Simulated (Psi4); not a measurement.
## Run report: C4F6, single-point calculation

- system: C4F6, SMILES FC(F)(F)C#CC(F)(F)F
- method: r2SCAN/def2-SVP, RKS, dispersion D4 (Psi4 1.11)

The geometry comes from this level: PBE0-D4/def2-TZVP.

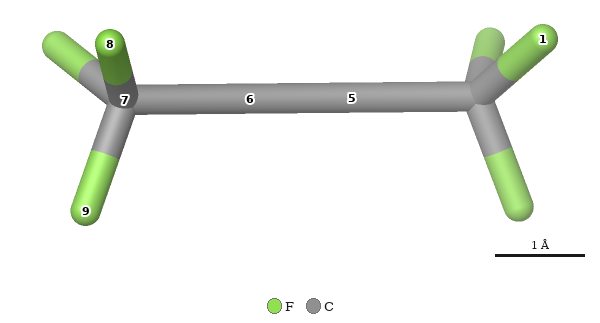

Fig. 1: The structure as given in the input (stick view, seen at a tilt; atoms are numbered from 1 in the order of the input).

The input (input.dat)
```
memory 1600 mb

molecule {
  F     -0.457930    -2.575180    -1.070930
  C     -0.670720    -1.314450    -1.443270
  F     -1.976620    -1.159370    -1.652910
  F     -0.038990    -1.111400    -2.597850
  C     -0.193560    -0.380760    -0.417380
  C      0.194700     0.379780     0.417740
  C      0.670770     1.314410     1.443280
  F      1.181570     0.656410     2.482260
  F     -0.326350     2.077920     1.886260
  F      1.617140     2.112640     0.952790
  units angstrom
  symmetry c1
}

set basis def2-SVP

e_tot, wfn = energy("r2scan-d4", return_wfn=True)
```

Launched with:
```bash
psi4 input.dat output.dat -n 1
```

Log
```
Psi4 1.11 release

   => Loading Basis Set <=

    Name: DEF2-SVP
    Role: ORBITAL
    Keyword: BASIS

   => R2SCAN-D4(BJ,EEQ)ATM: Empirical Dispersion <=

        a1 =       0.515592
        a2 =       5.773429
       alp =      16.000000
        s6 =       1.000000
        s8 =       0.601875
        s9 =       1.000000
        ga =       3.000000
        gc =       2.000000
        wf =       6.000000

         ---------------------------------------------------------
                                   SCF
                              RKS Reference
                        1 Threads,   1525 MiB Core
         ---------------------------------------------------------

  ==> Geometry <==

    Molecular point group: c1
    Full point group: C1

    Geometry (in Angstrom), charge = 0, multiplicity = 1:

       Center              X                  Y                   Z               Mass
    ------------   -----------------  -----------------  -----------------  -----------------
         F           -0.457879761747    -2.575224066626    -1.070912842237    18.998403162730
         C           -0.670669761747    -1.314494066626    -1.443252842237    12.000000000000
         F           -1.976569761747    -1.159414066626    -1.652892842237    18.998403162730
         F           -0.038939761747    -1.111444066626    -2.597832842237    18.998403162730
         C           -0.193509761747    -0.380804066626    -0.417362842237    12.000000000000
         C            0.194750238253     0.379735933374     0.417757157763    12.000000000000
         C            0.670820238253     1.314365933374     1.443297157763    12.000000000000
         F            1.181620238253     0.656365933374     2.482277157763    18.998403162730
         F           -0.326299761747     2.077875933374     1.886277157763    18.998403162730
         F            1.617190238253     2.112595933374     0.952807157763    18.998403162730

  Running in c1 symmetry.

  Rotational constants: A =      0.09542  B =      0.01807  C =      0.01807 [cm^-1]
  Rotational constants: A =   2860.54519  B =    541.80550  C =    541.80473 [MHz]
  Nuclear repulsion =  542.067278115308227

  Charge       = 0
  Multiplicity = 1
  Electrons    = 78
  Nalpha       = 39
  Nbeta        = 39

  ==> Algorithm <==

  SCF Algorithm Type is DF.
  DIIS enabled.
  MOM disabled.
  Fractional occupation disabled.
  Guess Type is SAD.
  Energy threshold   = 1.00e-06
  Density threshold  = 1.00e-06
  Integral threshold = 1.00e-12

  ==> Primary Basis <==

  Basis Set: DEF2-SVP
    Blend: DEF2-SVP
    Number of shells: 60
    Number of basis functions: 140
    Number of Cartesian functions: 150
    Spherical Harmonics?: true
    Max angular momentum: 2

  ==> DFT Potential <==

   => LibXC <=

    Version 7.1.2

   => Composite Functional: R2SCAN-D4BJEEQATM <=

    r2SCAN Meta-GGA XC Functional  (0.1021/acs.jpclett.0c02405)

    Deriv               =              1
    GGA                 =           TRUE
    Meta                =           TRUE

    Exchange Hybrid     =          FALSE
    MP2 Hybrid          =          FALSE

   => Exchange Functionals <=

    1.0000   XC_MGGA_X_R2SCAN

   => Correlation Functionals <=

    1.0000   XC_MGGA_C_R2SCAN

   => LibXC Density Thresholds  <==

    XC_MGGA_C_R2SCAN:  1.00E-15
    XC_MGGA_X_R2SCAN:  1.00E-11

   => Molecular Quadrature <=

    Radial Scheme          =       TREUTLER
    Pruning Scheme         =           NONE
    Nuclear Scheme         =       TREUTLER

    Blocking Scheme        =         OCTREE
    BS radius alpha        =              1
    Pruning alpha          =              1
    Radial Points          =             75
    Spherical Points       =            302
    Total Points           =         213446
    Total Blocks           =           1664
    Max Points             =            256
    Max Functions          =            124
    Weights Tolerance      =       1.00E-15

   => Loading Basis Set <=

    Name: (DEF2-SVP AUX)
    Role: JKFIT
    Keyword: DF_BASIS_SCF

  ==> Integral Setup <==

  DFHelper Memory: AOs need 0.101 GiB; user supplied 0.101 GiB.
  SCF_SUBTYPE=INCORE selected. In-core MEM_DF algorithm will be used.
  Using in-core AOs.

  ==> MemDFJK: Density-Fitted J/K Matrices <==

    J tasked:                   Yes
    K tasked:                    No
    wK tasked:                   No
    Memory [MiB]:               103
    Algorithm:                 Core
    Schwarz Cutoff:           1E-12
    Mask sparsity (%):      17.1122
    Fitting Condition:        1E-10

   => Auxiliary Basis Set <=

  Basis Set: (DEF2-SVP AUX)
    Blend: DEF2-UNIVERSAL-JKFIT
    Number of shells: 250
    Number of basis functions: 762
    Number of Cartesian functions: 914
    Spherical Harmonics?: true
    Max angular momentum: 4

  Cached 50.0% of DFT collocation blocks in 0.664 [GiB].

  Minimum eigenvalue in the overlap matrix is 6.4350475219E-04.
  Reciprocal condition number of the overlap matrix is 1.4422156612E-04.
    Using symmetric orthogonalization.

  ==> Pre-Iterations <==

  SCF Guess: Superposition of Atomic Densities via on-the-fly atomic UHF (no occupation information).

   -------------------------
    Irrep   Nso     Nmo
   -------------------------
     A        140     140
   -------------------------
    Total     140     140
   -------------------------

  ==> Iterations <==

                           Total Energy        Delta E     RMS |[F,P]|

   @DF-RKS iter SAD:  -750.33372956825610   -7.50334e+02   0.00000e+00
   @DF-RKS iter   1:  -750.29778909908111    3.59405e-02   4.99920e-03 ADIIS/DIIS
   @DF-RKS iter   2:  -750.22753381655491    7.02553e-02   5.95668e-03 ADIIS/DIIS
   @DF-RKS iter   3:  -750.50191734819987   -2.74384e-01   8.05366e-04 ADIIS/DIIS
   @DF-RKS iter   4:  -750.50688078474593   -4.96344e-03   1.98633e-04 ADIIS/DIIS
   @DF-RKS iter   5:  -750.50718679313661   -3.06008e-04   7.99953e-05 DIIS
   @DF-RKS iter   6:  -750.50723533990458   -4.85468e-05   5.64909e-06 DIIS
   @DF-RKS iter   7:  -750.50723551450722   -1.74603e-07   3.83782e-07 DIIS
  Energy and wave function converged.

  ==> Post-Iterations <==

   Electrons on quadrature grid:
      Ntotal   =   77.9999986458 ; deviation = -1.354e-06

    Orbital Energies [Eh]
    ---------------------

    Doubly Occupied:

       1A    -24.552455     2A    -24.552448     3A    -24.552372
       4A    -24.552358     5A    -24.552346     6A    -24.552334
       7A    -10.341493     8A    -10.341410     9A    -10.118199
      10A    -10.115877    11A     -1.291551    12A     -1.291518
      13A     -1.196660    14A     -1.196653    15A     -1.196630
      16A     -1.196624    17A     -0.806325    18A     -0.741006
      19A     -0.684353    20A     -0.622994    21A     -0.597514
      22A     -0.584480    23A     -0.584477    24A     -0.582885
      25A     -0.582882    26A     -0.452201    27A     -0.452196
      28A     -0.451611    29A     -0.451607    30A     -0.419730
      31A     -0.419727    32A     -0.415035    33A     -0.415032
      34A     -0.413608    35A     -0.398649    36A     -0.390748
      37A     -0.390742    38A     -0.325862    39A     -0.325854

    Virtual:

      40A     -0.068688    41A     -0.068682    42A      0.107268
      43A      0.132637    44A      0.144191    45A      0.144201
      46A      0.170861    47A      0.177614    48A      0.227815
      49A      0.227823    50A      0.268828    51A      0.342857
      52A      0.403517    53A      0.411980    54A      0.416058
      55A      0.416064    56A      0.482715    57A      0.482719
      58A      0.550782    59A      0.571120    60A      0.571137
      61A      0.727790    62A      0.727841    63A      0.741219
      64A      0.922108    65A      0.947192    66A      1.022525
      67A      1.022528    68A      1.043959    69A      1.057183
      70A      1.057190    71A      1.066546    72A      1.066549
      73A      1.138966    74A      1.215784    75A      1.281075
      76A      1.281190    77A      1.291643    78A      1.291652
      79A      1.309627    80A      1.309636    81A      1.386383
      82A      1.386402    83A      1.439932    84A      1.439965
      85A      1.456346    86A      1.456348    87A      1.465468
      88A      1.481865    89A      1.508564    90A      1.508582
      91A      1.723301    92A      1.723475    93A      1.762094
      94A      1.762146    95A      1.824356    96A      1.845737
      97A      1.845839    98A      1.888451    99A      1.924215
     100A      1.924290   101A      1.944960   102A      2.015279
     103A      2.015293   104A      2.046615   105A      2.046650
     106A      2.101029   107A      2.596259   108A      2.648007
     109A      2.648012   110A      2.963746   111A      2.963752
     112A      2.996062   113A      2.996070   114A      3.006228
     115A      3.006236   116A      3.009263   117A      3.009271
     118A      3.011243   119A      3.011251   120A      3.015022
     121A      3.015031   122A      3.099279   123A      3.121738
     124A      3.154373   125A      3.154403   126A      3.211169
     127A      3.211182   128A      3.332260   129A      3.412274
     130A      3.534273   131A      3.534278   132A      3.538384
     133A      3.613487   134A      3.613492   135A      3.682385
     136A      3.744750   137A      3.848158   138A      3.848160
     139A      3.862032   140A      3.862038

    Final Occupation by Irrep:
              A
    DOCC [    39 ]
    NA   [    39 ]
    NB   [    39 ]

  @DF-RKS Final Energy:  -750.50723551450722

   => Energetics <=

    Nuclear Repulsion Energy =            542.0672781153082269
    One-Electron Energy =               -2116.5692063945821246
    Two-Electron Energy =                 908.0936533035863931
    DFT Exchange-Correlation Energy =     -84.0969436535468304
    Empirical Dispersion Energy =          -0.0020168852727851
    VV10 Nonlocal Energy =                  0.0000000000000000
    Total Energy =                       -750.5072355145072152

Computation Completed

Properties will be evaluated at   0.000000,   0.000000,   0.000000 [a0]

Properties computed using the SCF density matrix

 Multipole Moments:

 ------------------------------------------------------------------------------------
     Multipole            Electronic (a.u.)      Nuclear  (a.u.)        Total (a.u.)
 ------------------------------------------------------------------------------------

 L = 1.  Multiply by 2.5417464519 to convert [e a0] to [Debye]
 Dipole X            :         -0.0006785            0.0008288            0.0001503
 Dipole Y            :          0.0003024           -0.0007128           -0.0004104
 Dipole Z            :         -0.0004333            0.0002614           -0.0001719
 Magnitude           :                                                    0.0004696

 ------------------------------------------------------------------------------------

	total time  =         25 seconds =       0.42 minutes

    Psi4 run time: 0:00:24.61
```

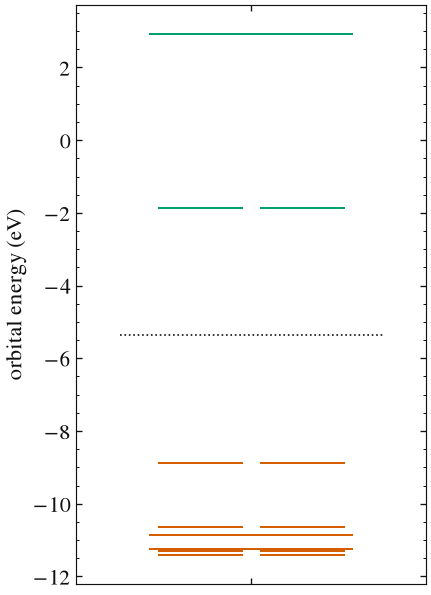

Fig. 2: Orbital energies near the frontier; the dotted line parts filled from empty levels, and levels within 0.02 eV of each other stand side by side. Highest filled −8.87 eV, lowest empty −1.87 eV, 7.00 eV apart.

Results in brief

```csv
quantity,value
outcome,converged
total energy,−750.507236 hartree
dispersion energy,−0.002017 hartree
basis functions,140
HOMO,−8.87 eV
LUMO,−1.87 eV
dipole moment,0.00 D
hardware,"1 thread of Intel Xeon @ 2.50GHz (Skylake/Cascade Lake), 160 GiB of memory available, shared host"
wall time,26 s
peak memory,1 GiB
```
